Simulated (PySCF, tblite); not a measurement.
**C5H11NSeSi2: geometry, infrared bands and NMR shifts**

What infrared bands and NMR shifts should C5H11NSeSi2 (`N#CCC/C=C\[SiH2][Se][SiH3]`) show?

The runs use tblite 0.8.0 and PySCF 2.14.0, with density-fitted response routines of our own; the level of theory stands in each step. All values are computed, except where a source is named. Atoms count from 0, in the outputs and in this text.

**1. Starting geometry**

20 atoms, charge 0, multiplicity 1; geometry from: force field or distance geometry start.

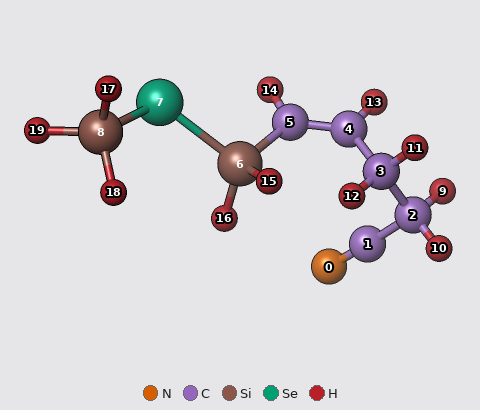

As it starts; nitrogen orange, carbon purple, silicon brown, selenium teal, hydrogen red, atoms numbered; sticks join atoms by distance.

**2. Relaxing the molecule with GFN2-xTB**

Job settings and geometry (Å):

```
{"job": {"kind": "relax", "xc": "GFN2-xTB", "basis": "xTB"}, "charge": 0, "multiplicity": 1}
N     -2.524800    -2.267300     0.383800
C     -2.836400    -1.280700    -0.190700
C     -3.175200    -0.054600    -0.879200
C     -1.903700     0.785600    -0.939300
C     -1.513600     1.008400     0.494900
C     -0.364100     0.607300     1.004300
Si     0.926200    -0.294000     0.038900
Se     2.923900     0.257400     1.011500
Si     4.721700    -0.312400    -0.243100
H     -3.970000     0.436200    -0.253900
H     -3.569200    -0.283600    -1.883500
H     -2.119300     1.746600    -1.464000
H     -1.151100     0.253600    -1.513200
H     -2.193100     1.536600     1.149800
H     -0.147700     0.825600     2.063500
H      0.873700     0.027700    -1.368200
H      0.591200    -1.718900     0.184000
H      5.307800     0.932800    -0.728900
H      4.400800    -1.196800    -1.367100
H      5.717700    -0.998900     0.613400
```

The run is started by

```sh
OMP_NUM_THREADS=1 python probes_run.py task.json out
```

This one command runs all jobs of the session in turn.

Standard output:

```text
step      E/eV     max force
  0    -703.19278    4.653
  1    -702.67885   17.254
  2    -703.36636    1.370
  3    -703.39429    0.497
  4    -703.43052    0.963
  5    -703.44577    0.917
  6    -703.46837    0.364
  7    -703.48198    0.310
  8    -703.49559    0.530
  9    -703.50747    0.504
 10    -703.51929    0.241
 11    -703.52955    0.293
 12    -703.53821    0.298
 13    -703.54509    0.270
 14    -703.55076    0.206
 15    -703.55568    0.192
 16    -703.56015    0.208
 17    -703.56408    0.156
 18    -703.56742    0.141
 19    -703.57015    0.110
 20    -703.57234    0.129
 21    -703.57430    0.097
 22    -703.57621    0.098
 23    -703.57801    0.100
 24    -703.57955    0.118
 25    -703.58089    0.083
 26    -703.58218    0.081
 27    -703.58343    0.079
 28    -703.58448    0.084
 29    -703.58516    0.060
 30    -703.58555    0.047
 31    -703.58584    0.048
 32    -703.58613    0.052
 33    -703.58646    0.048
 34    -703.58682    0.061
 35    -703.58721    0.064
 36    -703.58756    0.051
 37    -703.58783    0.040
 38    -703.58807    0.050
 39    -703.58834    0.064
 40    -703.58874    0.067
 41    -703.58923    0.066
 42    -703.58972    0.048
 43    -703.59012    0.049
 44    -703.59051    0.047
 45    -703.59098    0.061
 46    -703.59151    0.069
 47    -703.59195    0.060
 48    -703.59228    0.046
 49    -703.59258    0.048
 50    -703.59287    0.047
 51    -703.59312    0.037
 52    -703.59331    0.034
 53    -703.59351    0.037
 54    -703.59379    0.057
 55    -703.59413    0.065
 56    -703.59442    0.048
 57    -703.59459    0.024
 58    -703.59473    0.032
 59    -703.59493    0.045
 60    -703.59519    0.049
 61    -703.59546    0.039
 62    -703.59567    0.029
 63    -703.59582    0.028
 64    -703.59598    0.038
 65    -703.59615    0.043
 66    -703.59630    0.037
 67    -703.59642    0.024
 68    -703.59654    0.037
 69    -703.59669    0.046
 70    -703.59683    0.035
 71    -703.59693    0.024
 72    -703.59700    0.031
 73    -703.59710    0.034
 74    -703.59727    0.050
 75    -703.59754    0.057
 76    -703.59785    0.039
 77    -703.59806    0.028
 78    -703.59821    0.029
 79    -703.59835    0.041
 80    -703.59851    0.039
 81    -703.59868    0.043
 82    -703.59882    0.034
 83    -703.59893    0.024
 84    -703.59904    0.026
 85    -703.59916    0.032
 86    -703.59928    0.032
 87    -703.59939    0.027
 88    -703.59953    0.030
 89    -703.59972    0.040
 90    -703.59998    0.057
 91    -703.60021    0.032
 92    -703.60039    0.043
 93    -703.60055    0.032
 94    -703.60075    0.047
 95    -703.60107    0.069
 96    -703.60139    0.059
 97    -703.60165    0.041
 98    -703.60191    0.044
 99    -703.60225    0.074
100    -703.60271    0.115
101    -703.60329    0.116
102    -703.60386    0.084
103    -703.60440    0.053
104    -703.60489    0.067
105    -703.60548    0.076
106    -703.60595    0.171
107    -703.60626    0.170
108    -703.60678    0.060
109    -703.60724    0.079
110    -703.60801    0.076
111    -703.60860    0.066
112    -703.60922    0.083
113    -703.60981    0.123
114    -703.61031    0.078
115    -703.61067    0.052
116    -703.61096    0.050
117    -703.61125    0.057
118    -703.61141    0.032
119    -703.61150    0.017
120    -703.61158    0.030
121    -703.61169    0.031
122    -703.61183    0.027
123    -703.61195    0.018
124    -703.61201    0.019
125    -703.61205    0.017
126    -703.61210    0.019
127    -703.61217    0.023
128    -703.61226    0.022
129    -703.61236    0.026
130    -703.61247    0.027
131    -703.61258    0.025
132    -703.61273    0.030
133    -703.61291    0.031
134    -703.61307    0.024
135    -703.61319    0.026
136    -703.61329    0.030
137    -703.61342    0.028
138    -703.61361    0.032
139    -703.61390    0.040
140    -703.61420    0.040
141    -703.61441    0.043
142    -703.61451    0.027
143    -703.61463    0.023
144    -703.61483    0.033
145    -703.61518    0.050
146    -703.61566    0.073
147    -703.61608    0.068
148    -703.61648    0.059
149    -703.61695    0.065
150    -703.61750    0.073
151    -703.61816    0.077
152    -703.61918    0.046
153    -703.61956    0.044
154    -703.61995    0.054
155    -703.62033    0.064
156    -703.62081    0.062
157    -703.62150    0.051
158    -703.62171    0.053
159    -703.62194    0.045
160    -703.62230    0.036
161    -703.62244    0.032
162    -703.62259    0.028
163    -703.62266    0.028
164    -703.62271    0.024
165    -703.62276    0.014
166    -703.62280    0.017
167    -703.62283    0.014
168    -703.62286    0.016
169    -703.62289    0.016
170    -703.62292    0.014
171    -703.62294    0.012
172    -703.62296    0.011
173    -703.62298    0.011
174    -703.62301    0.012
175    -703.62304    0.014
176    -703.62308    0.014
177    -703.62312    0.014
178    -703.62317    0.015
179    -703.62322    0.020
180    -703.62327    0.019
181    -703.62336    0.025
182    -703.62344    0.022
183    -703.62354    0.025
184    -703.62365    0.023
185    -703.62378    0.033
186    -703.62384    0.034
187    -703.62399    0.038
188    -703.62408    0.030
189    -703.62424    0.022
190    -703.62431    0.021
191    -703.62444    0.018
192    -703.62452    0.018
193    -703.62460    0.019
194    -703.62470    0.022
195    -703.62482    0.031
196    -703.62496    0.028
197    -703.62506    0.035
198    -703.62513    0.016
199    -703.62517    0.017
200    -703.62522    0.019
201    -703.62527    0.035
202    -703.62532    0.026
203    -703.62537    0.044
204    -703.62541    0.024
205    -703.62544    0.019
206    -703.62546    0.009
```

The steps of the relaxation: (not every step is listed) (the energy doesn't fall at every step)

| step | energy from step 0 (eV) | largest force (eV/Å) |
| --- | --- | --- |
| 0 | 0.0000 | 4.6529 |
| 1 | 0.5139 | 17.2541 |
| 2 | -0.1736 | 1.3703 |
| 3 | -0.2015 | 0.4968 |
| 4 | -0.2377 | 0.9631 |
| 5 | -0.2530 | 0.9172 |
| 6 | -0.2756 | 0.3636 |
| 7 | -0.2892 | 0.3098 |
| 8 | -0.3028 | 0.5302 |
| 27 | -0.3907 | 0.0793 |
| 46 | -0.3987 | 0.0691 |
| 65 | -0.4034 | 0.0434 |
| 84 | -0.4063 | 0.0258 |
| 103 | -0.4116 | 0.0528 |
| 122 | -0.4191 | 0.0272 |
| 141 | -0.4216 | 0.0428 |
| 160 | -0.4295 | 0.0364 |
| 179 | -0.4304 | 0.0197 |
| 198 | -0.4324 | 0.0164 |
| 201 | -0.4325 | 0.0352 |
| 202 | -0.4325 | 0.0257 |
| 203 | -0.4326 | 0.0439 |
| 204 | -0.4326 | 0.0236 |
| 205 | -0.4327 | 0.0195 |
| 206 | -0.4327 | 0.0086 |

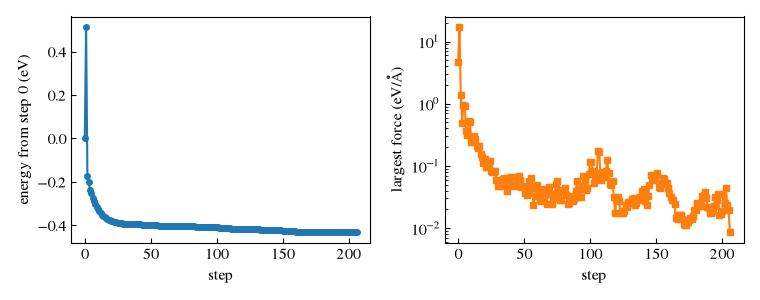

Energy and largest force along the relaxation.

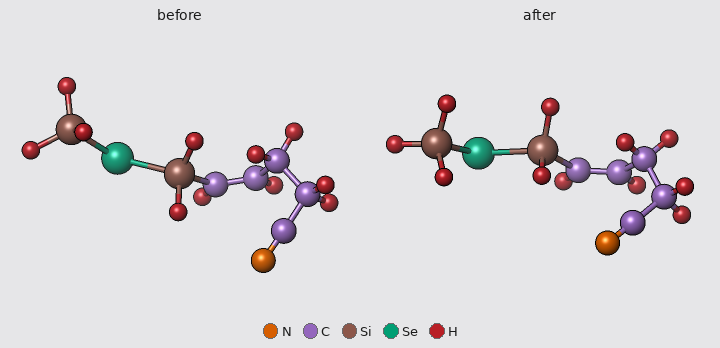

Before and after, at one scale.

Close pairs (by a distance rule), those that changed most:

| bond | before (Å) | after (Å) | change (Å) |
| --- | --- | --- | --- |
| N0–C1 | 1.183 | 1.143 | -0.041 |
| C5–Si6 | 1.846 | 1.878 | +0.032 |
| C2–H9 | 1.124 | 1.094 | -0.030 |
| Si8–H19 | 1.482 | 1.454 | -0.029 |
| Si6–H15 | 1.444 | 1.468 | +0.024 |
| C3–H11 | 1.116 | 1.093 | -0.023 |
| C5–H14 | 1.103 | 1.084 | -0.019 |
| C2–C3 | 1.525 | 1.540 | +0.014 |

The next job starts from the end point, and lists it.

**3. Infrared spectrum with GFN2-xTB**

Job settings and geometry (Å):

```
{"job": {"kind": "ir", "xc": "GFN2-xTB", "basis": "xTB"}, "charge": 0, "multiplicity": 1}
N     -1.808612    -2.478675    -0.202576
C     -2.379046    -1.520118    -0.451089
C     -3.079413    -0.304142    -0.775110
C     -2.105476     0.887964    -0.805223
C     -1.546340     1.149156     0.555429
C     -0.285794     0.955122     0.915757
Si     1.087503     0.302708    -0.186945
Se     2.953771     0.402399     1.148684
Si     4.429383    -0.834296    -0.059404
H     -3.858208    -0.139937    -0.024874
H     -3.556822    -0.429365    -1.750895
H     -2.656285     1.767951    -1.148404
H     -1.299805     0.682683    -1.511001
H     -2.272279     1.506553     1.278852
H     -0.006045     1.171986     1.939992
H      1.345523     1.158334    -1.351670
H      0.902883    -1.081508    -0.617398
H      4.582421    -0.207154    -1.367917
H      3.893423    -2.183357    -0.195886
H      5.654069    -0.795625     0.722620
```

Standard output:

```text
mode    cm-1     km/mol
  1      11.3      3.50
  2      22.3      2.44
  3      41.7      2.56
  4      50.8      1.94
  5      55.9      3.20
  6      64.7      1.41
  7     115.4      0.24
  8     136.9      6.41
  9     203.7      1.38
 10     224.7      2.29
 11     357.0     53.06
 12     371.3     30.83
 13     375.2      3.53
 14     385.1     10.10
 15     474.5     34.69
 16     508.4     12.08
 17     515.4     43.99
 18     533.3     47.59
 19     553.1     18.15
 20     580.9      7.71
 21     687.6    592.33
 22     738.9      9.36
 23     746.6     95.67
 24     748.5    580.08
 25     752.4    174.26
 26     766.2     37.82
 27     783.8    446.85
 28     874.0     27.80
 29     880.0      1.40
 30     939.9      0.19
 31     996.4      0.78
 32    1033.8      3.21
 33    1071.6      4.23
 34    1119.8      2.87
 35    1170.7      2.38
 36    1234.4      5.22
 37    1295.4      3.40
 38    1302.5      3.43
 39    1345.2      0.98
 40    1423.5      8.64
 41    1468.5      2.43
 42    1684.2     86.00
 43    2205.6    211.58
 44    2268.2    115.91
 45    2292.1    275.49
 46    2303.0    247.17
 47    2345.4    217.96
 48    2416.1    144.87
 49    2957.2      7.64
 50    2960.8     21.03
 51    2968.9     23.65
 52    3004.5      8.00
 53    3017.2     83.85
 54    3036.7     20.88
```

The strongest bands and the atoms that carry them (share of the mass-weighted mode):

| cm⁻¹ | km/mol | atoms |
| --- | --- | --- |
| 688 | 592.3 | H15 50 %, H16 37 % |
| 748 | 580.1 | H19 32 %, H17 25 %, H18 22 % |
| 752 | 174.3 | H19 52 %, H17 19 %, H18 14 % |
| 784 | 446.9 | H18 25 %, H17 25 %, H15 21 %, H16 19 % |
| 2206 | 211.6 | H15 95 % |
| 2292 | 275.5 | H17 94 % |
| 2303 | 247.2 | H18 93 % |
| 2345 | 218.0 | H19 96 % |

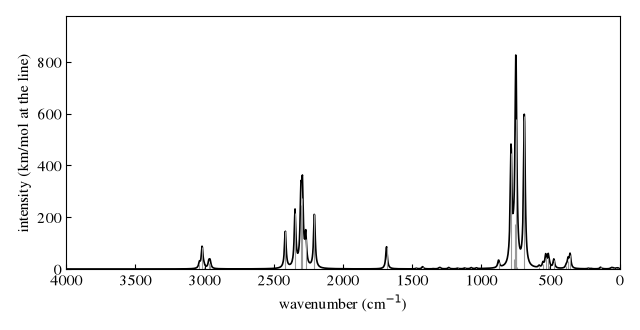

The infrared spectrum from these modes, unscaled. Lines are broadened to a width of 14 cm⁻¹ (Lorentzian).

**4. NMR shieldings: PBE0/pcSseg-1**

Settings changed since step 3:

```diff
@@ -1,2 +1,2 @@
-{"job": {"kind": "ir", "xc": "GFN2-xTB", "basis": "xTB"}, "charge": 0, "multiplicity": 1}
+{"job": {"kind": "nmr", "xc": "PBE0", "basis": "pcSseg-1"}, "charge": 0, "multiplicity": 1}
 N     -1.808612    -2.478675    -0.202576
```

Level: GIAO PBE0/pcSseg-1 NMR shielding, non-relativistic, gas phase.

Standard output:

```text
coarse grid: 78368 points
cycle   1  E = -3231.2309712568  dE = -1.268e-01  |g| = 8.058e-01  |ddm| = 4.236e+00
cycle   2  E = -3231.1002041050  dE =  1.308e-01  |g| = 9.807e-01  |ddm| = 1.279e+00
cycle   3  E = -3231.2655741803  dE = -1.654e-01  |g| = 4.495e-01  |ddm| = 1.004e+00
cycle   4  E = -3231.3068447762  dE = -4.127e-02  |g| = 6.509e-02  |ddm| = 2.935e-01
cycle   5  E = -3231.3077841488  dE = -9.394e-04  |g| = 2.065e-02  |ddm| = 8.267e-02
cycle   6  E = -3231.3078904751  dE = -1.063e-04  |g| = 4.113e-03  |ddm| = 2.317e-02
cycle   7  E = -3231.3078926679  dE = -2.193e-06  |g| = 2.541e-03  |ddm| = 5.546e-03
final grid: 163056 points
cycle   8  E = -3231.3079114757  dE =  3.848e-06  |g| = 4.598e-03  |ddm| = 6.378e-03
cycle   9  E = -3231.3078977320  dE =  1.374e-05  |g| = 8.549e-03  |ddm| = 1.109e-02
cycle  10  E = -3231.3079170605  dE = -1.933e-05  |g| = 4.750e-04  |ddm| = 7.164e-03
cycle  11  E = -3231.3079171073  dE = -4.680e-08  |g| = 1.071e-04  |ddm| = 3.470e-04
cycle  12  E = -3231.3079171099  dE = -2.561e-09  |g| = 1.068e-05  |ddm| = 8.547e-05
cycle  13  E = -3231.3079171099  dE = -1.864e-11  |g| = 1.880e-06  |ddm| = 1.129e-05
converged SCF energy = -3231.3079171099

GIAO shielding tensors (ppm)
atom      isotropic    diamagn.    paramagn.     s11        s22        s33       span
  0 N      -36.495     340.690    -377.185   -209.476   -199.868    299.858    509.334
  1 C       63.450     262.838    -199.388    -54.441    -45.438    290.227    344.668
  2 C      169.016     252.888     -83.871    156.723    172.239    178.087     21.364
  3 C      150.405     252.243    -101.838    140.126    151.275    159.814     19.688
  4 C       32.319     257.784    -225.465    -89.370     35.606    150.721    240.092
  5 C       51.366     263.441    -212.075    -54.654     59.975    148.777    203.431
  6 Si     389.621     882.727    -493.106    354.104    371.978    442.783     88.679
  7 Se    2448.387    3005.694    -557.308   2266.512   2459.315   2619.333    352.821
  8 Si     412.694     879.873    -467.180    376.726    404.505    456.849     80.123
  9 H       29.485      28.186       1.299     25.312     27.504     35.641     10.329
 10 H       29.262      27.034       2.228     24.380     27.162     36.245     11.865
 11 H       29.250      30.761      -1.510     25.041     27.348     35.363     10.322
 12 H       29.513      34.464      -4.951     25.881     29.438     33.221      7.340
 13 H       25.078      32.940      -7.862     22.348     25.117     27.769      5.421
 14 H       25.487      33.300      -7.813     22.352     23.508     30.601      8.250
 15 H       26.286      31.583      -5.297     21.198     26.113     31.548     10.349
 16 H       26.046      33.705      -7.659     20.574     25.816     31.747     11.173
 17 H       27.020      28.652      -1.632     22.521     24.774     33.764     11.242
 18 H       26.947      29.156      -2.209     22.361     25.054     33.427     11.065
 19 H       27.075      28.228      -1.153     22.671     24.526     34.029     11.359
```

Wall time 2.7 min (1 thread of Intel Xeon at 2.50GHz, shared host); peak memory 1.2 GiB.

The references, computed at this level on geometries of the same kind, shield at (ppm): ¹H TMS 31.72, ¹³C TMS 186.9, ²⁹Si TMS 349.2, ¹⁵N NH3 267.7, ⁷⁷Se Me2Se 1758. Their shielding less the atom's gives the shift. The references are single molecules in the gas phase, so shifts against H2O, NH3, PH3, H3PO4 or CFCl3 are not on the usual liquid scales and can be off by tens of ppm. Atoms listed in one row are averaged.

| atoms | environment | σ (ppm) | δ (ppm) |
| --- | --- | --- | --- |
| C4 | alkene CH | 32.3 | 154.6 |
| C5 | alkene CH | 51.4 | 135.6 |
| C1 | nitrile carbon | 63.4 | 123.5 |
| C3 | allylic sp3 CH2 | 150.4 | 36.5 |
| C2 | sp3 CH2 α to a nitrile | 169.0 | 17.9 |
| H13 | hydrogen on an alkene CH | 25.08 | 6.64 |
| H14 | hydrogen on an alkene CH | 25.49 | 6.23 |
| H15, H16 | hydrogen on a silicon bonded to C, Se | 26.17 | 5.55 |
| H17, H18, H19 | hydrogen on a silicon bonded to Se | 27.01 | 4.70 |
| H9, H10 | hydrogen on an sp3 CH2 α to a nitrile | 29.37 | 2.34 |
| H11, H12 | hydrogen on an allylic sp3 CH2 | 29.38 | 2.34 |
| N0 | nitrile nitrogen | -36.5 | 304.2 |
| Si6 | silicon bonded to C, Se, 2 H | 389.6 | -40.5 |
| Si8 | silicon bonded to Se, 3 H | 412.7 | -63.5 |
| Se7 | selenium bonded to 2 Si | 2448 | -690 |

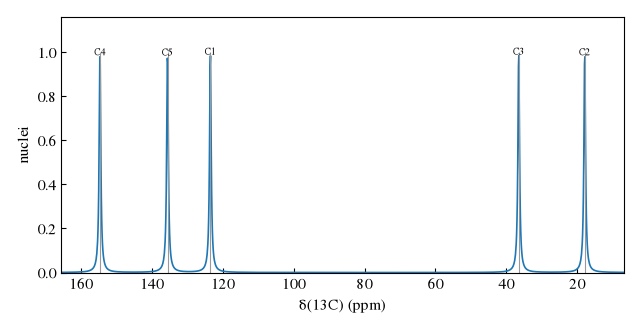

¹³C lines at the computed shifts, without couplings. Lines are broadened to a width of 0.55 ppm (Lorentzian).

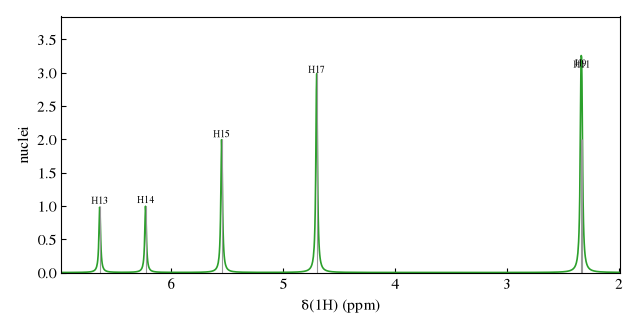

¹H lines at the computed shifts, without couplings. Lines are broadened to a width of 0.02 ppm (Lorentzian).

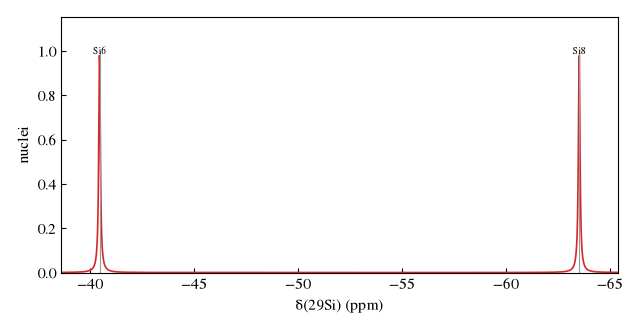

²⁹Si lines at the computed shifts, without couplings. Lines are broadened to a width of 0.09 ppm (Lorentzian).

The run also stored atomic charges by several schemes (e):

| atoms | Mulliken | IAO | Hirshfeld | ESP fit |
| --- | --- | --- | --- | --- |
| N0 | -0.25 | -0.24 | -0.22 | -0.49 |
| C1 | 0.06 | 0.14 | 0.09 | 0.43 |
| C2 | -0.20 | -0.29 | -0.04 | -0.34 |
| C3 | -0.22 | -0.25 | -0.05 | 0.21 |
| C4 | -0.15 | -0.11 | -0.03 | -0.27 |
| C5 | -0.38 | -0.42 | -0.14 | -0.24 |
| Si6 | 0.66 | 0.62 | 0.29 | 0.21 |
| Se7 | -0.64 | -0.35 | -0.15 | -0.31 |
| Si8 | 0.50 | 0.50 | 0.28 | 0.26 |

Mulliken charges:

N0 -0.25; C1 0.06; C2 -0.20; C3 -0.22; C4 -0.15; C5 -0.38; Si6 0.66; Se7 -0.64; Si8 0.50; H9 0.17; H10 0.17; H11 0.15; H12 0.15; H13 0.11; H14 0.14; H15 -0.06; H16 -0.03; H17 -0.07; H18 -0.06; H19 -0.07

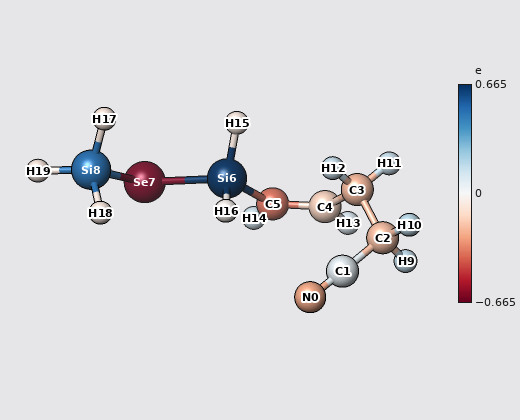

Mulliken charges, as colours on the atoms.

Mayer bond orders: N0–C1 3.04, C1–C2 1.00, C2–C3 1.02, C3–C4 1.04, C4–C5 1.96, C5–Si6 0.88, Si6–Se7 0.92, Se7–Si8 0.94.

**5. Outcome**

```
                                                              quantity                                   value
                             strongest single infrared mode (GFN2-xTB)                    688 cm⁻¹, 592 km/mol
                                          zero-point energy (GFN2-xTB)                           86.4 kcal/mol
                                ¹³C shifts against TMS (PBE0/pcSseg-1)     154.6, 135.6, 123.5, 36.5, 17.9 ppm
¹H shifts against TMS (PBE0/pcSseg-1, means over atoms taken as alike)  6.64, 6.23, 5.55, 4.70, 2.34, 2.34 ppm
                                ¹⁵N shifts against NH3 (PBE0/pcSseg-1)                               304.2 ppm
                               ²⁹Si shifts against TMS (PBE0/pcSseg-1)                        -40.5, -63.5 ppm
                             ⁷⁷Se shifts against Me2Se (PBE0/pcSseg-1)                                -690 ppm
```

In words: Over 206 steps the energy fell by 0.433 eV; of the close pairs, N0–C1 changed most, 1.183 to 1.143 Å. All 54 modes are real, so the xTB geometry is a minimum. The strongest single mode, at 688 cm⁻¹, moves mainly H15 and H16. Unscaled tight-binding wavenumbers are off by several per cent, some by more. Its intensities can rank the bands wrongly. At PBE0/pcSseg-1: Shielding is most anisotropic at N0 (span 509 ppm, paramagnetic term -377 ppm). Spin-orbit coupling is left out, which matters for shieldings and couplings at and beside the heavy atoms.
